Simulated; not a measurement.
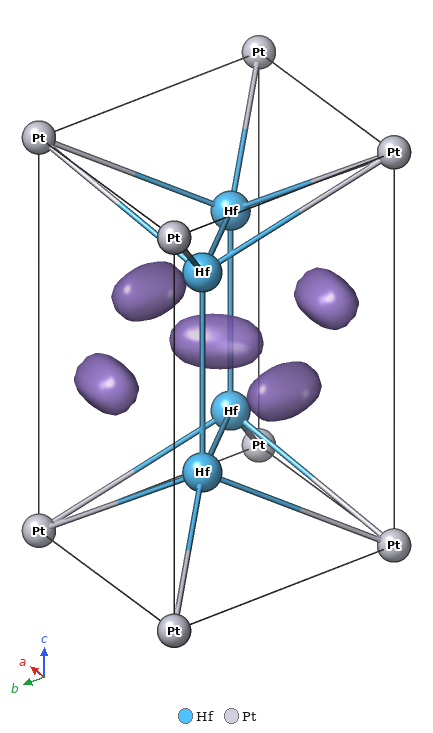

Figure. Hf₄Pt. Isosurface of the ELF at 0.65 (purple), seen at an oblique angle. Only the valence region is drawn (cores and ρ < 0.01 e/Å³ removed). Sticks mark near contacts.

Space group P6/mmm; a structure generated by program, which may or may not match a known phase.

Method: DFT PBE, scalar-relativistic, plane waves, PAW.

In a PAW calculation such maps are meaningful between the atoms, not at the nuclei.

Describe the localisation domains.

Answer. At this value the surface marks out three pockets between the atoms, centred on no nucleus (multi-centre or interstitial), counted in one cell of 5 atoms. Regions shared between cells count once.

Values along some short contacts:
Hf–Hf (2.74 Å): the ELF is about 0.25 at the midpoint (no localised pair shows between them). Hf–Pt (3.12 Å): the ELF is about 0.35 at the midpoint.

The PBE cell relaxation behind this (5 atoms in its input) needed 2.3 min on one thread of Intel Xeon Platinum 8488C (Sapphire Rapids), with a peak memory of 0.87 GiB. The host was shared, and the program was a development build.
